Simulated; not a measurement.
# Molecular dynamics of random rutile alloy of IrO2 and SiO2 (96 atoms), part 2 of 2

How do the atoms of random rutile alloy of IrO2 and SiO2 (96 atoms) move, and what local order do they keep?

Kohn-Sham DFT, PBE, PAW (set soft_2), plane waves.

The cell: 24 Si, 64 O and 8 Ir. The host structure and its lattice constant were typed by rule, without a check against the phase diagram. The main run has no spin polarisation. No spin–orbit coupling is included.

So far. Step 2 (Dynamics started at 600 K): Over the second half of 76 fs the temperature averages 1529 K, falling from about 1673 to 1301 K (means over the first and last quarter of that half). The conserved energy stays within 1.8 meV/atom, peak to peak. From first frame to last O has the largest mean square displacement, 0.074 Å² at the end; the farthest move is 0.59 Å. The mean temperature of 1529 K lies well off the 600 K of the input, so the thermostat hasn't yet brought the run to equilibrium.

## 3. Distances and neighbours late in the run

The g(r) is a mean over the second half; what follows it is taken at the last frame.

Density 6.64 g/cm³, 8.426 Å³ an atom.

Mean of 14 frames. g(r), total and by pair (bins of 0.2 Å):

```
r (Å)  total   O-O  O-Si  O-Ir  Si-Si  Si-Ir  Ir-Ir
 1.50   0.06  0.00  0.17  0.00   0.00   0.00   0.00
 1.70   1.84  0.00  5.44  0.32   0.00   0.00   0.00
 1.90   1.75  0.01  3.57  5.06   0.00   0.00   0.00
 2.10   0.41  0.14  0.23  2.40   0.00   0.00   0.00
 2.30   0.60  1.29  0.03  0.11   0.00   0.00   0.00
 2.50   1.44  3.22  0.00  0.00   0.10   0.00   0.00
 2.70   1.34  2.63  0.02  0.07   1.63   1.30   0.00
 2.90   0.66  1.08  0.14  0.25   0.92   1.18   0.49
 3.10   0.92  0.61  1.08  1.14   1.80   0.92   1.71
 3.30   1.34  0.30  1.67  1.48   4.54   4.35   2.29
 3.50   0.92  0.57  1.12  1.10   1.00   1.81   4.46
 3.70   0.77  0.46  1.25  1.21   0.11   0.23   0.11
 3.90   0.75  0.47  1.24  1.05   0.07   0.20   0.00
 4.10   1.08  0.87  1.52  1.03   0.61   0.75   0.12
 4.30   1.43  1.25  1.59  1.94   1.16   1.21   0.99
 4.50   1.09  1.70  0.65  0.76   0.24   0.38   0.00
 4.70   0.84  1.59  0.25  0.29   0.14   0.08   0.13
 4.90   0.94  1.19  0.68  0.58   1.06   1.00   2.07
 5.10   1.23  1.00  0.89  1.12   3.54   3.17   2.00
 5.30   1.17  0.94  1.27  1.38   1.40   1.84   1.99
 5.50   0.85  0.62  1.20  1.12   0.39   0.43   0.49
 5.70   0.62  0.51  0.83  0.78   0.33   0.35   0.16
 5.90   0.64  0.77  0.55  0.55   0.41   0.58   0.00
 6.10   0.83  0.88  0.88  0.82   0.40   0.66   0.00
 6.30   1.21  1.04  1.61  1.65   0.28   0.20   0.00
 6.50   1.41  1.41  1.58  1.62   0.64   0.84   0.48
 6.70   1.32  1.49  1.02  1.07   1.69   2.06   1.53
 6.90   1.21  1.16  0.86  0.82   2.75   2.83   3.52
```

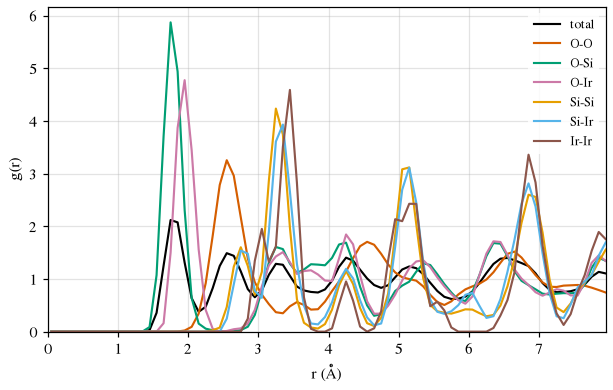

Pair distribution functions, lightly smoothed.

Bonds by pair of elements; cutoffs follow the first minimum of g(r), held within bounds set by covalent radii, and pairs that aren't listed don't count as bonded:

```
pair A-B  cutoff (Å)  bonds  mean length (Å)  spread (Å)  shortest (Å)  B about A  A about B
    O-Si        2.16    143             1.80       0.108          1.52       2.23       5.96
    O-Ir        2.48     48             1.97         0.1          1.80       0.75          6
```

How many atoms have how many bonded neighbours:

```
element  mean  2   3  5   6
     Ir     6  0   0  0   8
      O  2.98  1  63  0   0
     Si  5.96  0   0  1  23
```

Bond angles, per cent of each kind in bins of 5°:

```
angle (°)  O-Si-O  O-Ir-O  Si-O-Si  Ir-O-Si  Ir-O-Ir
    70–75     2.0     2.5      0.0      0.0      0.0
    75–80     6.5     9.2      0.0      0.0      0.0
    80–85    13.0    10.0      0.0      1.4      0.0
    85–90    18.0    15.8      0.9      4.2      0.0
    90–95    20.3    22.5      2.8     12.7      0.0
   95–100    13.0    10.0     13.1      8.5     25.0
  100–105     3.9     6.7     13.1      5.6      8.3
  105–110     2.8     2.5      1.9      2.8      0.0
  110–115     0.6     0.8      0.9      4.2      8.3
  115–120     0.0     0.0      3.7      8.5      0.0
  120–125     0.0     0.0      7.5     14.1     16.7
  125–130     0.0     0.0     15.9     15.5     33.3
  130–135     0.0     0.0     16.8     12.7      8.3
  135–140     0.0     0.0      9.3      5.6      0.0
  140–145     0.0     0.0      3.7      4.2      0.0
  145–150     0.0     0.0      7.5      0.0      0.0
  150–155     0.3     0.0      1.9      0.0      0.0
  155–160     0.8     0.0      0.9      0.0      0.0
  160–165     2.0     0.0      0.0      0.0      0.0
  165–170     5.1     5.0      0.0      0.0      0.0
  170–175     9.0    10.0      0.0      0.0      0.0
  175–180     2.8     5.0      0.0      0.0      0.0
```

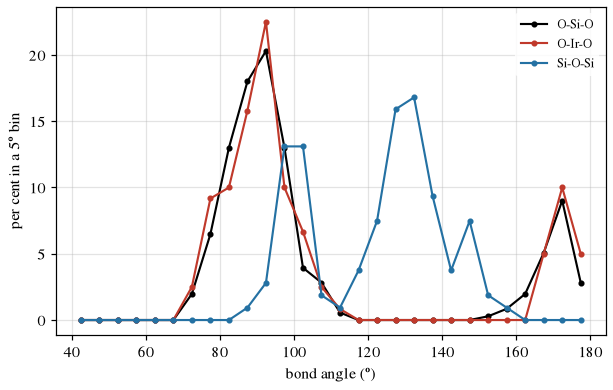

Distributions of the most common bond angles.

Bond angles (no mean is given where the spread exceeds 20°):

```
  angle  count  mean (°)  spread (°)
 O-Si-O    355         -           -
 O-Ir-O    120         -           -
Si-O-Si    107       122        17.4
Ir-O-Si     71       116          17
Ir-O-Ir     12       117        11.9
```

Oxygen atoms by the number of network formers (Si, P, Ge, B, Al, As, Ga) bound to them:

```
network formers bound to O  O atoms  per cent
                         0        1       1.6
                         1       10      15.6
                         2       26      40.6
                         3       27      42.2
```

Network units: each former by its oxygen neighbours and how many of them bridge to another former:

```
former  O neighbours  bridging O  atoms
    Si             5           5      1
    Si             6           5     10
    Si             6           6     13
```

Bond length by coordination (bonds to H left out):

```
element  coordination  atoms  mean bond length (Å)
      O             2      1                  1.79
      O             3     63                  1.84
     Si             5      1                  1.81
     Si             6     23                  1.80
```

Rings of the network by King's shortest-path rule, up to 12 atoms, one path for each pair of neighbours; H, halogens, alkali and alkaline-earth atoms are left out, and the last column divides by all other atoms, bonded or not:

```
ring size (atoms)  rings  per network atom
                4     31             0.323
                6    124              1.29
                8     97              1.01
```

First main peaks of g(r), for some of the pairs, lie near 2.53 Å (O-O), 1.77 Å (O-Si) and 1.97 Å (O-Ir). Counting bonds as in the table, all Ir atoms have 6, 98 % of O atoms have 3 and 96 % of Si atoms have 6 bonded neighbours. Counting bonds to Si alone, not to Ir, 41 % of the oxygens join two of these atoms and 16 % one; 42 % join three; 2 % join none. The commonest Si unit has 6 oxygens, 6 of them shared with other formers (13 of 24 atoms). Rings of 6 atoms are the most common (49 % of those counted); sizes run from 4 to 8.

## 4. Single point at the last frame

The last frame is solved once more, with the analyses that the dynamics left out.

Contents of input.yaml:

```yaml
crystal:
  lattice:
    - [8.5176, 0.0, 0.0]
    - [0.0, 8.5176, 0.0]
    - [0.0, 0.0, 11.1492]
  atoms:
    - { symbol: Si, position: [0.01676, 0.98537, 0.99446] }
    - { symbol: Si, position: [0.24896, 0.24363, 0.12227] }
    - { symbol: O, position: [0.13324, 0.13928, 0.01319] }
    - { symbol: O, position: [0.34873, 0.34329, 0.0017] }
    [... 86 atom lines left out ...]
    - { symbol: Si, position: [0.48975, 0.50454, 0.75032] }
    - { symbol: Si, position: [0.75525, 0.75196, 0.87312] }
    - { symbol: O, position: [0.65954, 0.65663, 0.75799] }
    - { symbol: O, position: [0.86058, 0.84507, 0.75743] }
    - { symbol: O, position: [0.59737, 0.90169, 0.87692] }
    - { symbol: O, position: [0.8945, 0.60281, 0.89702] }
kpoints:
  mp_grid: { grid: [2, 2, 1] }
hamiltonian:
  xc: pbe
scf:
  occupations: { method: gaussian, width: 0.025 }
output:
  forces: true
  stress: true
  populations: true
  dos:
    method: { smearing: { sigma: 0.15 } }
    de: 0.1
    projected: { site_lists: { Ir: [Ir], O: [O], Si: [Si] } }
  eigenvalues: true
  write_density: true
  write_potential: true
  volumetric_format: npy
```

Started as:

```sh
$ dft run input.yaml --threads 8 --pin off --max-ram 15872MiB --backend cpu --events-out ev --progress --plain --runs-dir out
```

Numbers of over 12 decimals in the logs are rounded to 6 here.

The log of the run:

```text
[...]
Crystal: 96 atoms, lattice volume = 808.869 Å³
Basis set: ecut = 420 eV, 15837 PW (Γ), exchange–correlation on 120×120×150 points (8 copies of the dense FFT grid, shifted against one another)
Bands: 404, of which v1, the nominal top of the filled ones, is band 308 counted from 1 (307 counted from 0)
Symmetry: 1 space group operations
[...]
k-points: 4
[...]
SCF iter   1: F=—  HF=-147076.470356 eV  |F-HF|=—  |Δ(HF+E_count)|=         —  Δρ=1.55e-2  dr2=2.58e0  ethr=1.77e-3  ⟨swp⟩=6.0  Hψ=6867  notcnv=0  defer=136
[...]
SCF iter  15: F=-147076.194628 eV  HF=-147076.194628 eV  |F-HF|=5.84e-8  |Δ(HF+E_count)|=   2.60e-8  Δρ=1.94e-6  dr2=7.11e-8  ethr=1.62e-11  ⟨swp⟩=18.5  Hψ=12793  notcnv=0
SCF 1 converged in 15 iterations: F = -147076.194628 eV  dr2 = 7.11e-8
[...]
SCF converged after 15 iterations
Free energy (F): -147076.194628 eV
[...]
Internal energy: -147076.182405 eV  (E = F + TS)
E sigma→0 (E₀):  -147076.188516 eV
Entropy (-TS):   -0.012223 eV (-0.127 meV/atom)
Fermi energy:    12.649728 eV
[...]
--- Forces (eV/Å), atoms counted from 1 ---
  atom   1  Si    -4.38740121     1.36273948     2.93396987
  atom   2  Si    -0.14009102    -1.05308410    -0.31603449
  atom   3  O      4.09957908     3.60924202    -2.19361051
  atom   4  O     -4.58450795    -4.27948356     0.38630154
  atom   5  O      0.02132971    -0.71721128     0.76132501
  atom   6  O     -1.20901180     1.22648235    -1.85644311
  atom   7  Si     0.52232638     4.25848703    -2.38172586
  atom   8  Ir     1.17372846    -0.92919136    -2.86681916
  atom   9  O      1.44585833    -0.31747418     2.62029112
  atom  10  O      0.64278925     0.45672290    -0.40874133
  atom  11  O     -1.59022701     4.04792642     0.25997876
  atom  12  O     -1.79968343     2.05311465     5.40009645
  atom  13  Si     1.06742524     0.54794382    -0.69366932
  atom  14  Ir    -1.58718304     2.31533992    -4.15493160
[...]
atom  95  O     -1.66669503     0.04568920     0.77802906
  atom  96  O      1.37416680    -0.77205947    -1.08794539
  max |Σ_I F_I| component: 6.97e-5 eV/Å
--- Stress (GPa, compression-positive) ---
       17.867518       0.600697      -1.275882
        0.600697      17.347066      -1.591757
       -1.275882      -1.591757      18.131588
  P = ⅓ Tr σ = 17.7821 GPa (177.821 kbar)
--- Band table (eV) ---
[...]
--- Löwdin populations: 96 sites ---
  site symbol       q [e]
     0     Si      2.3469
     1     Si      2.4127
     2      O      6.7161
[...]
95      O      6.6842
  spilling = 0.009527 (of n_electrons = 616.000000)
```

Run time: 39 s. Hardware: 8 threads of Intel Xeon Platinum 8259CL at 2.50GHz (Skylake/Cascade Lake), shared host; peak memory 5.9 GiB; 4.9 min of CPU time.

Numbers from this run:

```
free energy                             : -147076.1946 eV
free energy per atom                    : -1532.0437 eV/atom
SCF cycles                              : 15
pressure                                : 17.78 GPa
r.m.s. force component                  : 2.014 eV/Å
longest force                           : 8.402 eV/Å
Fermi energy                            : 12.65 eV
levels partly filled by over 2 per cent : 5
spilling of the projection              : 0.009527
```

Neighbours are counted within 2.16 Å (O-Si), 2.48 Å (O-Ir), the cutoffs taken from the dynamics.

Length of the force by element and coordination:

```
element  coordination  atoms  mean length of the force (eV/Å)  spread  least  most
     Ir           all      8                             4.65    1.16   3.23  6.75
      O           all     64                             2.87    1.51  0.660  7.49
      O             2      1                             3.65       0   3.65  3.65
      O             3     63                             2.86    1.51  0.660  7.49
     Si           all     24                             3.10    1.86  0.529  8.40
     Si             5      1                             6.00       0   6.00  6.00
     Si             6     23                             2.97    1.80  0.529  8.40
```

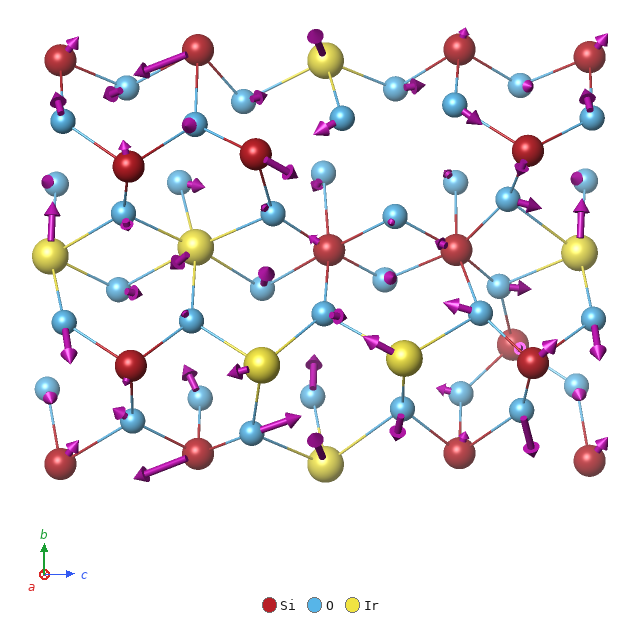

Forces as arrows; the longest in the cell is 8.40 eV/Å. Drawn is a slice 4 Å thick, seen along the normal of the bc plane.

Löwdin charges by element and coordination (they lack the spilled electrons, 0.061 e an atom on average):

```
element  coordination  atoms  mean charge (e)  spread   least    most
     Ir           all      8             1.42  0.0527    1.36    1.53
      O           all     64           -0.690  0.0401  -0.745  -0.524
      O             2      1           -0.665       0  -0.665  -0.665
      O             3     63           -0.691  0.0403  -0.745  -0.524
     Si           all     24             1.61   0.019    1.57    1.65
     Si             5      1             1.61       0    1.61    1.61
     Si             6     23             1.61  0.0194    1.57    1.65
```

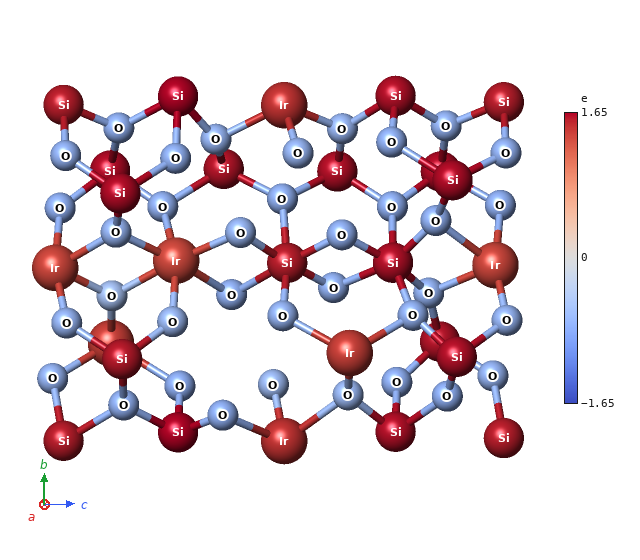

Atoms coloured by Löwdin charge. Drawn is a slice 4 Å thick, seen along the normal of the bc plane.

Density of states as counts of states in windows of 1 eV (from the Fermi level), total and the larger projections:

```
from (eV)  to (eV)  total   O p  Ir d  Si p
      -10       -9   24.4  16.5   2.1   2.7
       -9       -8   36.7  25.8   4.0   4.4
       -8       -7   44.5  32.5   4.7   4.4
       -7       -6   44.0  34.1   3.9   3.3
       -6       -5   46.9  38.3   3.8   2.2
       -5       -4   51.5  44.5   3.5   1.3
       -4       -3   52.2  46.3   3.4   0.7
       -3       -2   43.4  38.9   2.8   0.4
       -2       -1   27.3  13.8  12.4   0.3
       -1        0   22.3   9.3  12.2   0.2
        0        1    7.8   3.5   4.1   0.1
        1        2    1.4   0.5   0.8   0.0
        2        3   10.7   3.2   5.9   0.2
        3        4   17.2   5.4   8.0   0.5
        4        5    9.4   2.5   2.1   0.8
```

Between -26 and -10 eV lie 159 more states.

The stored curve holds about 552 of the 616 electrons; the rest, give or take the few that broadening carries across the Fermi level, lie in deeper levels below its range.

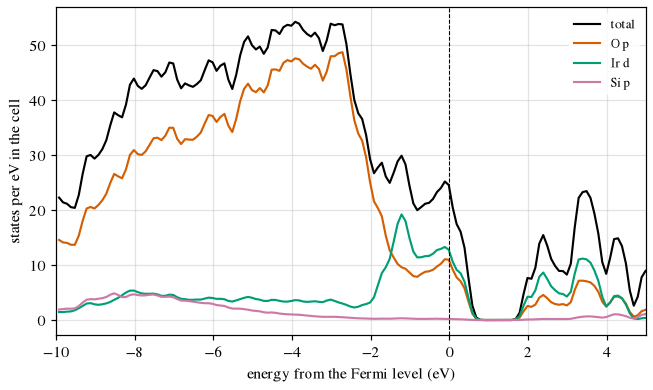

Total and projected density of states, with the broadening of the input.

The levels nearest the highest filled one (over half full), pooled over k-points and spins:

```
level less the highest filled one (eV)  occupation
                               -0.0408        1.99
                               -0.0386        1.99
                               -0.0256        1.91
                               -0.0059        1.44
                               -0.0031        1.32
                                     0        1.19
                                0.0283       0.173
                                0.0745           0
                                0.0844           0
                                 0.150           0
                                 0.170           0
                                 0.181           0
```

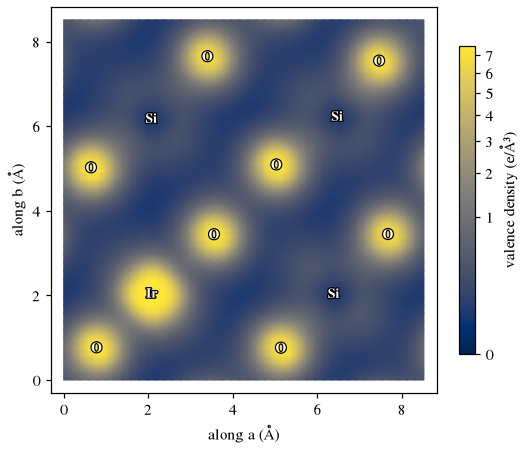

Valence density in the ab plane at fractional z = 0.001, with atoms of Si and O and Ir within 0.2 Å of it. It is the smooth field of the valence electrons, not physical close to the nuclei. The map starts off the cell's origin, so that atoms lie inside it. The colour scale is stretched toward low values.

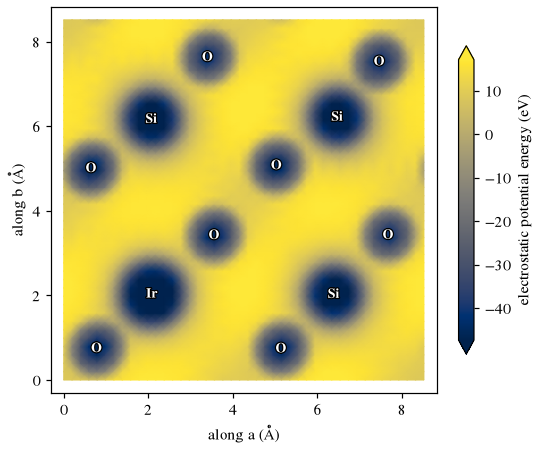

Electrostatic potential energy in the ab plane at fractional z = 0.001, with atoms of Si and O and Ir within 0.2 Å of it. With pseudopotentials it is smooth inside the atoms' cores, unlike the true potential. The map starts off the cell's origin, so that atoms lie inside it.

Mean Löwdin charges: Ir +1.42, O -0.69, Si +1.61 e (they miss 0.95 % of the electrons, so they add up to more than the cell's charge).

A closer look about O40, which has 2 bonded neighbours where the commonest count for O is 3: 16 atoms, nearest first, numbered in the order of the input, with positions taken from that point.

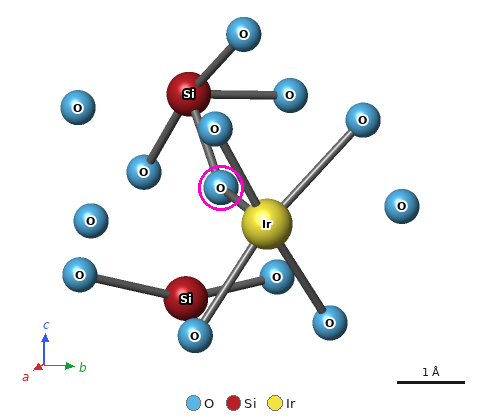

The atoms of the table, within 2.9 Å (arrows a, b, c point along x, y, z); some may hide others; the central atom is ringed.

```
atom      x      y      z  distance (Å)  bonds  Löwdin charge (e)     Fx     Fy  Fz (eV/Å)
 O40   0.00   0.00   0.00          0.00      2              -0.66  -1.50  -1.50      -2.97
Si38  -0.91  -0.77   1.23          1.72      6               1.63   2.11   0.65      -4.51
Ir61   1.49   1.09  -0.25          1.86      6               1.48  -5.35   3.74      -1.75
Si32  -0.83  -0.68  -1.88          2.16      5               1.61   2.60  -2.75       4.66
 O39  -1.72  -1.61  -0.15          2.36      3              -0.73   0.95   1.57      -1.41
 O46   0.01   0.26   2.37          2.39      3              -0.72  -0.98  -1.87       2.62
 O41  -2.07   0.53   1.13          2.42      3              -0.71  -1.30   0.58       0.92
 O42   0.58  -2.13   1.15          2.49      3              -0.72  -0.54  -0.29      -0.25
 O36   0.41  -2.04  -1.43          2.53      3              -0.65   0.67   0.42      -0.62
 O35  -2.00   0.45  -1.65          2.63      3              -0.70  -1.30   0.68      -1.68
 O89   2.29   0.41   1.28          2.65      3              -0.65   1.09   0.27       2.93
 O12   0.35   1.85  -1.88          2.66      3              -0.73  -1.80   2.05       5.40
 O18   0.66   2.32   1.31          2.75      3              -0.63   3.44  -3.77      -0.48
 O83   2.10   0.18  -1.93          2.86      3              -0.66   1.44   0.48       2.28
 O15  -1.57   2.45  -0.35          2.93      3              -0.63  -1.16   0.10       3.80
 O87   2.60  -1.38  -0.21          2.95      3              -0.72   1.04  -1.59      -0.77
```

The column of bonds counts only the pairs O-Si within 2.16 Å, O-Ir within 2.48 Å; other neighbours, such as metal atoms beside each other in a compound, aren't counted, and periodic images can show an atom twice.

## 5. What came out

* mean temperature, second half: 1529 K
* temperature swing, second half: 163.8 K
* slope of the conserved energy against time, by least squares: -1.867 meV/atom/ps
* free energy per atom: -1532.0437 eV/atom
* density: 6.643 g/cm³
* pressure: 17.78 GPa
* r.m.s. force component: 2.014 eV/Å
* wall time of the 2 DFT runs: 6.1 min

**Reading.** Over the second half of 76 fs the temperature averages 1529 K, falling from about 1673 to 1301 K (means over the first and last quarter of that half). The conserved energy stays within 1.8 meV/atom, peak to peak. The mean temperature of 1529 K lies well off the 600 K of the input, so the thermostat hasn't yet brought the run to equilibrium. The count of bonds goes from 192 in the first frame to 191 in the last, by one set of cutoffs: 1 pairs passed out of them and 0 came within. The run spans 0.08 ps, too short for its means to be equilibrium values. Counting bonds as in the table, all Ir atoms have 6, 98 % of O atoms have 3 and 96 % of Si atoms have 6 bonded neighbours. Counting bonds to Si alone, not to Ir, 41 % of the oxygens join two of these atoms and 16 % one; 42 % join three; 2 % join none.

5 levels are partly filled, by over 2 % (on the run's k-points): no clear gap opens at this level.

What to keep in mind: The dynamics ran on a 1×1×1 mesh and the single point on 2×2×1, so their forces and energies differ by that too. The pressure of 18 GPa is that of one thermal frame at a volume set beforehand, without the kinetic term.

[Logs are printed without paths, hosts, clocks, repeated set-up lines and the standing remarks that a program may print on its own settings, such as how far it seeks lower states.]

[Hosts, paths, dates, database ids (printed as entryN), source tags and the programs' standing remarks are cut or masked in the printed files.]
